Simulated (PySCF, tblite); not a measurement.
# C7H13B: geometry, infrared bands and NMR shifts

Wanted: the infrared bands and NMR shifts of C7H13B (`C#CC[C@H](C)CBC`), by calculation.

Programs: tblite 0.8.0 and PySCF 2.14.0, with density-fitted response routines of our own. Each step states its level of theory. These are calculated values for one molecule in the gas phase, unless marked as measured. Atoms are numbered from 0 throughout.

**1. The molecule as given**

21 atoms, charge 0, multiplicity 1; geometry from: force field or distance geometry start.

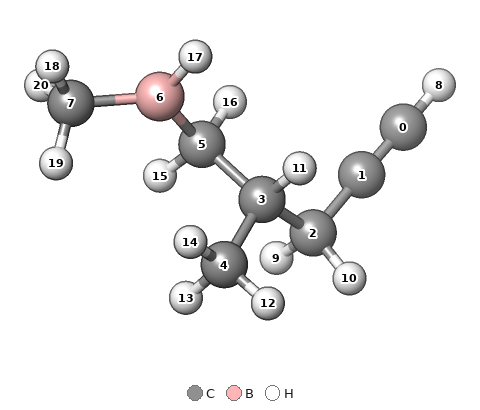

As it starts; carbon grey, boron pink, hydrogen white, atoms numbered.

**2. Optimising the geometry with GFN2-xTB**

The job: settings as JSON, then the geometry in Å.

```
{"job": {"kind": "relax", "xc": "GFN2-xTB", "basis": "xTB"}, "charge": 0, "multiplicity": 1}
C      3.532900     1.283200     0.366600
C      2.801300     0.475200    -0.164500
C      1.939600    -0.526700    -0.788100
C      0.551600    -0.586100    -0.108600
C     -0.211500    -1.832400    -0.597600
C     -0.265100     0.698800    -0.354300
B     -1.565000     0.794900     0.563200
C     -3.004100     0.863400    -0.083600
H      4.159300     1.998800     0.827200
H      1.807000    -0.268400    -1.862000
H      2.436900    -1.510200    -0.727300
H      0.714100    -0.721900     0.996600
H      0.375400    -2.750400    -0.403700
H     -0.402300    -1.752400    -1.698700
H     -1.182200    -1.930400    -0.071300
H     -0.555100     0.765300    -1.410000
H      0.357400     1.595200    -0.112200
H     -1.455500     0.787600     1.743400
H     -3.779900     0.911000     0.716200
H     -3.174200    -0.045800    -0.699400
H     -3.089600     1.768200    -0.723600
```

Run with:

```console
> OMP_NUM_THREADS=1 python probes_run.py task.json out
```

This one command runs all jobs of the session in turn.

Log:

```text
step      E/eV     max force
  0    -619.36121    1.454
  1    -619.40112    3.563
  2    -619.47354    0.915
  3    -619.49868    0.454
  4    -619.50924    0.191
  5    -619.51386    0.141
  6    -619.51781    0.131
  7    -619.52118    0.099
  8    -619.52327    0.093
  9    -619.52420    0.079
 10    -619.52473    0.072
 11    -619.52525    0.053
 12    -619.52573    0.073
 13    -619.52608    0.060
 14    -619.52633    0.037
 15    -619.52658    0.038
 16    -619.52686    0.051
 17    -619.52715    0.055
 18    -619.52742    0.035
 19    -619.52767    0.047
 20    -619.52794    0.045
 21    -619.52820    0.044
 22    -619.52845    0.037
 23    -619.52871    0.037
 24    -619.52907    0.051
 25    -619.52957    0.065
 26    -619.53019    0.078
 27    -619.53080    0.064
 28    -619.53137    0.051
 29    -619.53194    0.062
 30    -619.53259    0.071
 31    -619.53338    0.072
 32    -619.53414    0.065
 33    -619.53473    0.071
 34    -619.53511    0.065
 35    -619.53539    0.051
 36    -619.53570    0.046
 37    -619.53612    0.065
 38    -619.53662    0.062
 39    -619.53711    0.049
 40    -619.53758    0.045
 41    -619.53810    0.057
 42    -619.53878    0.078
 43    -619.53958    0.074
 44    -619.54035    0.061
 45    -619.54109    0.057
 46    -619.54192    0.069
 47    -619.54280    0.091
 48    -619.54360    0.079
 49    -619.54438    0.054
 50    -619.54519    0.058
 51    -619.54590    0.075
 52    -619.54716    0.086
 53    -619.54820    0.074
 54    -619.54895    0.054
 55    -619.54953    0.077
 56    -619.55022    0.090
 57    -619.55126    0.075
 58    -619.55197    0.058
 59    -619.55269    0.069
 60    -619.55358    0.061
 61    -619.55440    0.061
 62    -619.55501    0.067
 63    -619.55545    0.055
 64    -619.55585    0.042
 65    -619.55616    0.046
 66    -619.55640    0.040
 67    -619.55662    0.037
 68    -619.55685    0.030
 69    -619.55703    0.028
 70    -619.55721    0.023
 71    -619.55738    0.032
 72    -619.55759    0.038
 73    -619.55781    0.038
 74    -619.55802    0.032
 75    -619.55821    0.032
 76    -619.55840    0.035
 77    -619.55858    0.032
 78    -619.55872    0.025
 79    -619.55885    0.026
 80    -619.55898    0.032
 81    -619.55913    0.035
 82    -619.55930    0.036
 83    -619.55947    0.038
 84    -619.55971    0.039
 85    -619.56005    0.052
 86    -619.56052    0.057
 87    -619.56097    0.052
 88    -619.56133    0.037
 89    -619.56163    0.041
 90    -619.56191    0.038
 91    -619.56218    0.037
 92    -619.56243    0.039
 93    -619.56264    0.047
 94    -619.56294    0.049
 95    -619.56341    0.051
 96    -619.56410    0.063
 97    -619.56473    0.046
 98    -619.56527    0.048
 99    -619.56568    0.071
100    -619.56619    0.049
101    -619.56676    0.053
102    -619.56716    0.035
103    -619.56743    0.042
104    -619.56767    0.048
105    -619.56785    0.110
106    -619.56803    0.060
107    -619.56821    0.061
108    -619.56844    0.030
109    -619.56895    0.070
110    -619.56921    0.059
111    -619.56953    0.046
112    -619.56975    0.026
113    -619.57000    0.040
114    -619.57024    0.036
115    -619.57036    0.030
116    -619.57046    0.025
117    -619.57054    0.026
118    -619.57067    0.019
119    -619.57072    0.016
120    -619.57076    0.012
121    -619.57079    0.012
122    -619.57083    0.015
123    -619.57089    0.017
124    -619.57098    0.016
125    -619.57106    0.015
126    -619.57112    0.017
127    -619.57115    0.014
128    -619.57118    0.021
129    -619.57121    0.018
130    -619.57125    0.011
131    -619.57126    0.012
132    -619.57129    0.012
133    -619.57131    0.013
134    -619.57135    0.011
135    -619.57138    0.012
136    -619.57141    0.012
137    -619.57144    0.014
138    -619.57147    0.012
139    -619.57151    0.012
140    -619.57155    0.016
141    -619.57158    0.014
142    -619.57162    0.010
143    -619.57164    0.007
```

The steps of the relaxation: (not every step is listed)

```csv
step,energy from step 0 (eV),largest force (eV/Å)
0,0.0000,1.4541
1,-0.0399,3.5627
2,-0.1123,0.9150
3,-0.1375,0.4536
4,-0.1480,0.1909
5,-0.1526,0.1415
6,-0.1566,0.1311
7,-0.1600,0.0985
8,-0.1621,0.0926
21,-0.1670,0.0438
34,-0.1739,0.0650
47,-0.1816,0.0906
60,-0.1924,0.0609
73,-0.1966,0.0375
86,-0.1993,0.0568
99,-0.2045,0.0708
112,-0.2085,0.0260
125,-0.2098,0.0154
138,-0.2103,0.0117
139,-0.2103,0.0118
140,-0.2103,0.0162
141,-0.2104,0.0145
142,-0.2104,0.0103
143,-0.2104,0.0075
```

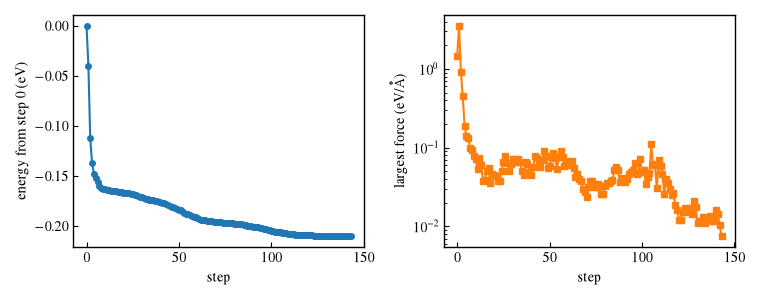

Energy and largest force along the relaxation.

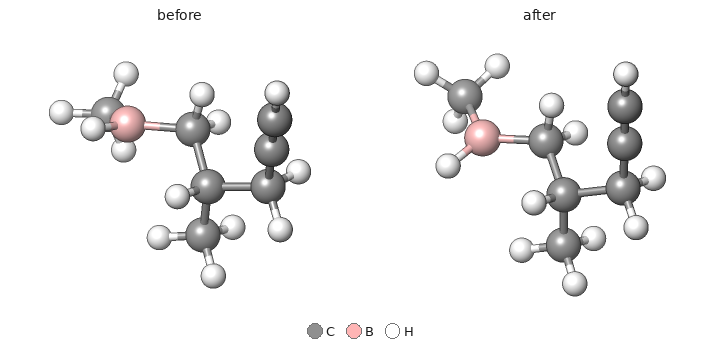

The geometry before (left) and after (right).

Distances of close pairs at the start and the end, largest changes first:

```csv
bond,before (Å),after (Å),change (Å)
C4–H13,1.120,1.089,-0.031
C3–H11,1.125,1.095,-0.030
C7–H18,1.115,1.089,-0.027
C7–H20,1.112,1.087,-0.024
C5–B6,1.594,1.573,-0.021
C4–H14,1.109,1.087,-0.021
C5–H16,1.118,1.098,-0.020
C7–H19,1.111,1.091,-0.020
```

The next job starts from the end point, and lists it.

**3. Infrared spectrum with GFN2-xTB**

The job: settings as JSON, then the geometry in Å.

```
{"job": {"kind": "ir", "xc": "GFN2-xTB", "basis": "xTB"}, "charge": 0, "multiplicity": 1}
C      3.198428     1.578795     0.243765
C      2.651885     0.617010    -0.213126
C      1.962964    -0.539104    -0.746701
C      0.597019    -0.755149    -0.073033
C     -0.033927    -2.043469    -0.594069
C     -0.333553     0.436096    -0.327323
B     -1.676869     0.468936     0.489657
C     -2.895341     1.320099    -0.020143
H      3.691652     2.416975     0.636689
H      1.822566    -0.403183    -1.823783
H      2.593070    -1.421218    -0.596252
H      0.757860    -0.850201     1.006117
H      0.602005    -2.901907    -0.385385
H     -0.186992    -1.983977    -1.670499
H     -1.000069    -2.205182    -0.121956
H     -0.502746     0.528363    -1.404127
H      0.207775     1.348394    -0.045494
H     -1.777031    -0.129761     1.494338
H     -3.360172     1.897386     0.777346
H     -3.669041     0.640506    -0.380670
H     -2.658404     1.997533    -0.837106
```

Log:

```text
mode    cm-1     km/mol
  1      40.3      0.33
  2      71.2      0.46
  3      86.5      0.75
  4      99.4      2.76
  5     136.7      0.48
  6     175.1      0.70
  7     224.3      0.01
  8     283.0      0.06
  9     301.0      0.24
 10     323.5      1.51
 11     392.5      0.55
 12     429.4      3.20
 13     486.5      1.20
 14     547.5      2.91
 15     638.9     22.28
 16     663.3     18.90
 17     675.6      0.05
 18     794.6      0.58
 19     859.0    158.99
 20     882.9     22.57
 21     910.0      4.11
 22     963.3      6.04
 23     976.1      7.80
 24    1013.6     14.55
 25    1027.0      5.61
 26    1042.7     31.74
 27    1092.3     18.77
 28    1141.4     54.08
 29    1147.2     11.05
 30    1173.1     33.92
 31    1212.7     57.83
 32    1273.5      4.23
 33    1286.2     28.89
 34    1338.1     11.42
 35    1348.3     44.58
 36    1382.4     29.20
 37    1414.1      2.64
 38    1449.8      5.77
 39    1453.5      3.60
 40    1483.3      1.53
 41    1495.8      1.71
 42    1501.7      2.42
 43    1505.4      0.96
 44    2294.6     20.15
 45    2610.7    139.79
 46    2916.8     19.21
 47    2932.3      7.66
 48    2941.1     54.48
 49    2952.2     41.10
 50    2961.4     61.97
 51    2990.9     25.19
 52    3018.8     49.79
 53    3021.0     38.20
 54    3024.3     48.53
 55    3034.8     42.16
 56    3040.1     30.89
 57    3396.8      1.94
```

Which atoms move in the most intense modes:

```csv
cm⁻¹,km/mol,atoms
859,159.0,"B6 25 %, H17 18 %, C5 12 %, H19 12 %"
1141,54.1,"B6 20 %, H9 15 %, H11 14 %, H15 12 %"
1213,57.8,"C3 18 %, C5 13 %, H16 13 %, H11 11 %"
2611,139.8,H17 92 %
2941,54.5,"H11 54 %, H10 22 %, H9 12 %"
2961,62.0,H15 82 %
3019,49.8,"H13 69 %, H12 19 %"
3024,48.5,"H12 71 %, H13 19 %"
```

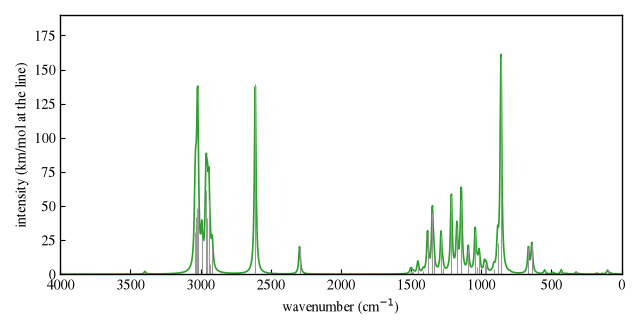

The infrared spectrum from these modes, unscaled. Lines are broadened to a width of 14 cm⁻¹ (Lorentzian).

**4. Shielding tensors: PBE0/pcSseg-1**

Same as in step 3 but for these lines:

```diff
@@ -1,2 +1,2 @@
-{"job": {"kind": "ir", "xc": "GFN2-xTB", "basis": "xTB"}, "charge": 0, "multiplicity": 1}
+{"job": {"kind": "nmr", "xc": "PBE0", "basis": "pcSseg-1"}, "charge": 0, "multiplicity": 1}
 C      3.198428     1.578795     0.243765
```

Method: GIAO PBE0/pcSseg-1 NMR shielding, non-relativistic, gas phase.

Log:

```text
coarse grid: 16752 points
cycle   1  E = -298.8045522874  dE =  7.187e-01  |g| = 5.353e-01  |ddm| = 4.064e+00
cycle   2  E = -298.8082548106  dE = -3.703e-03  |g| = 5.292e-01  |ddm| = 1.122e+00
cycle   3  E = -298.8820699781  dE = -7.382e-02  |g| = 4.233e-02  |ddm| = 5.151e-01
cycle   4  E = -298.8823922072  dE = -3.222e-04  |g| = 2.272e-02  |ddm| = 6.152e-02
cycle   5  E = -298.8825007719  dE = -1.086e-04  |g| = 9.817e-03  |ddm| = 2.407e-02
cycle   6  E = -298.8825213790  dE = -2.061e-05  |g| = 3.234e-03  |ddm| = 8.650e-03
cycle   7  E = -298.8825239730  dE = -2.594e-06  |g| = 5.916e-04  |ddm| = 2.676e-03
final grid: 159504 points
cycle   8  E = -298.9309251190  dE = -5.733e-05  |g| = 8.991e-03  |ddm| = 4.473e-02
cycle   9  E = -298.9309220199  dE =  3.099e-06  |g| = 9.718e-03  |ddm| = 1.680e-02
cycle  10  E = -298.9309462670  dE = -2.425e-05  |g| = 1.071e-03  |ddm| = 8.628e-03
cycle  11  E = -298.9309465080  dE = -2.409e-07  |g| = 4.632e-04  |ddm| = 1.148e-03
cycle  12  E = -298.9309465561  dE = -4.815e-08  |g| = 1.466e-04  |ddm| = 4.093e-04
cycle  13  E = -298.9309465613  dE = -5.238e-09  |g| = 2.578e-05  |ddm| = 1.345e-04
cycle  14  E = -298.9309465615  dE = -1.475e-10  |g| = 7.257e-06  |ddm| = 2.402e-05
converged SCF energy = -298.9309465615

GIAO shielding tensors (ppm)
atom      isotropic    diamagn.    paramagn.     s11        s22        s33       span
  0 C      110.991     258.341    -147.350     37.739     42.222    253.012    215.273
  1 C       97.005     260.496    -163.491     -5.069      2.273    293.810    298.879
  2 C      155.981     251.489     -95.508    139.493    151.524    176.926     37.433
  3 C      148.055     247.920     -99.865    139.252    147.040    157.874     18.623
  4 C      160.875     248.553     -87.677    143.861    152.286    186.478     42.617
  5 C      141.972     254.697    -112.725    119.492    140.744    165.679     46.187
  6 B        8.056     191.635    -183.579    -72.773    -22.094    119.035    191.808
  7 C      170.226     252.674     -82.448    144.410    178.669    187.600     43.190
  8 H       30.299      34.611      -4.313     24.917     25.192     40.788     15.871
  9 H       29.940      29.616       0.324     25.897     29.622     34.301      8.404
 10 H       29.347      27.608       1.738     23.704     29.321     35.016     11.312
 11 H       29.611      34.028      -4.416     26.200     28.344     34.290      8.090
 12 H       30.645      30.053       0.592     26.247     28.071     37.618     11.372
 13 H       31.211      31.301      -0.091     28.133     29.217     36.283      8.150
 14 H       30.753      31.390      -0.637     26.216     29.056     36.988     10.772
 15 H       30.445      35.157      -4.712     27.140     29.326     34.869      7.729
 16 H       29.492      33.971      -4.479     23.725     31.499     33.253      9.529
 17 H       23.623      31.809      -8.186     16.031     26.335     28.503     12.472
 18 H       30.459      28.766       1.693     26.880     28.112     36.385      9.505
 19 H       31.040      29.060       1.980     27.541     28.944     36.633      9.092
 20 H       30.472      31.736      -1.264     26.889     30.844     33.682      6.793
```

Run time: 65 s. Hardware: 1 thread of Arm Neoverse N1, shared host; peak memory 0.89 GiB.

The references, computed at this level on geometries of the same kind, shield at (ppm): 1H TMS 31.72, 13C TMS 186.9, 11B BF3·OEt2 100.1. Their shielding less the atom's gives the shift. The references are single molecules in the gas phase. Atoms listed in one row are averaged.

```csv
atoms,environment,σ (ppm),δ (ppm),δ scaled to CDCl3
C1,alkyne carbon,97.0,89.9,85.8
C0,terminal alkyne carbon,111.0,75.9,72.2
C5,sp3 CH2 bonded to B,142.0,45.0,42.0
C3,sp3 CH,148.1,38.9,36.0
C2,propargylic sp3 CH2,156.0,30.9,28.3
C4,methyl carbon,160.9,26.0,23.5
C7,methyl carbon bonded to B,170.2,16.7,14.4
H17,hydrogen on a boron bonded to 2 C,23.62,8.09,–
H10,hydrogen on a propargylic sp3 CH2,29.35,2.37,2.34
H16,hydrogen on an sp3 CH2 bonded to B,29.49,2.22,2.20
H11,hydrogen on an sp3 CH,29.61,2.11,2.09
H9,hydrogen on a propargylic sp3 CH2,29.94,1.78,1.78
H8,hydrogen on a terminal alkyne carbon,30.30,1.42,1.44
H15,hydrogen on an sp3 CH2 bonded to B,30.44,1.27,1.30
"H18, H19, H20",hydrogen on a methyl carbon bonded to B,30.66,1.06,1.10
"H12, H13, H14",hydrogen on a methyl carbon,30.87,0.85,0.90
B6,"boron bonded to 2 C, H",8.1,92.0,–
```

The scaled column applies a straight-line fit of computed shieldings to shifts measured in CDCl3 (root-mean-square error 0.16 ppm for H, 1.9 ppm for C).

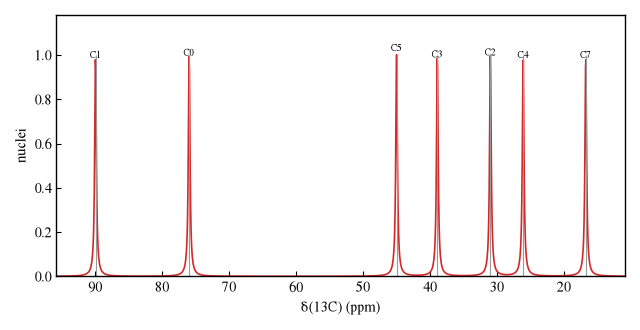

13C lines at the computed shifts, without couplings. Lines are broadened to a width of 0.29 ppm (Lorentzian).

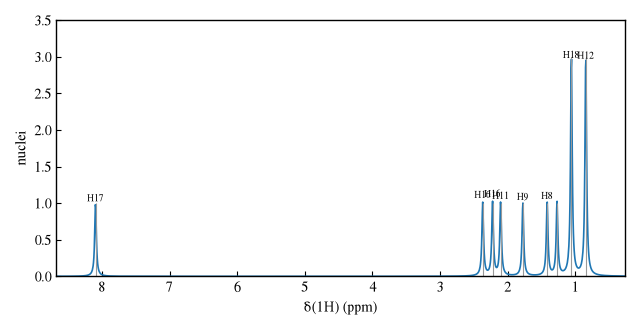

1H lines at the computed shifts, without couplings. Lines are broadened to a width of 0.03 ppm (Lorentzian).

The run also stored atomic charges by several schemes (e):

```csv
atoms,Mulliken,IAO,Hirshfeld,ESP fit
C0,-0.40,-0.27,-0.13,-0.55
C1,0.17,-0.02,-0.03,0.14
C2,-0.07,-0.28,-0.05,-0.40
C3,-0.38,-0.07,-0.01,0.48
C4,-0.20,-0.42,-0.12,-0.55
C5,-0.40,-0.41,-0.14,-0.58
B6,0.32,0.21,0.19,0.64
C7,-0.53,-0.58,-0.19,-0.66
```

ESP fit charges:

C0 -0.55; C1 0.14; C2 -0.40; C3 0.48; C4 -0.55; C5 -0.58; B6 0.64; C7 -0.66; H8 0.33; H9 0.15; H10 0.15; H11 -0.03; H12 0.12; H13 0.13; H14 0.13; H15 0.13; H16 0.14; H17 -0.21; H18 0.14; H19 0.15; H20 0.14

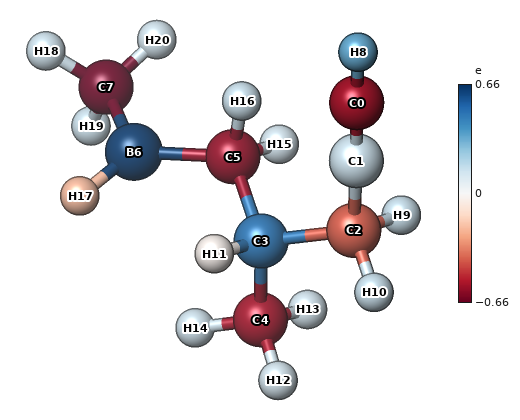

ESP fit charges, as colours on the atoms.

Mayer bond orders: C0–C1 2.53, C1–C2 1.12, C2–C3 1.01, C3–C4 1.04, C3–C5 1.00, C5–B6 1.01, B6–C7 1.05.

**5. Outcome**

| quantity | value |
| --- | --- |
| strongest single infrared mode (GFN2-xTB) | 859 cm⁻¹, 159 km/mol |
| zero-point energy (GFN2-xTB) | 111.3 kcal/mol |
| 13C shifts against TMS (PBE0/pcSseg-1) | 89.9, 75.9, 45.0, 38.9, 30.9, 26.0, 16.7 ppm |
| 1H shifts against TMS (PBE0/pcSseg-1, means over atoms taken as alike) | 8.09, 2.37, 2.22, 2.11, 1.78, 1.42, 1.27, 1.06, 0.85 ppm |
| 11B shifts against BF3·OEt2 (PBE0/pcSseg-1) | 92.0 ppm |

In words: The optimisation took 143 steps and gained 0.210 eV; among the close pairs (by a distance rule), C4–H13 changed most, from 1.120 to 1.089 Å. All 57 modes are real, so the xTB geometry is a minimum. The strongest single mode, at 859 cm⁻¹, is spread over many atoms; the largest shares are those of B6, H17. GFN2-xTB is a fitted tight-binding method: band positions and strengths are rough. Its intensities can rank the bands wrongly. At PBE0/pcSseg-1: The widest tensor belongs to C1: span 299 ppm, with a paramagnetic part of -163 ppm.
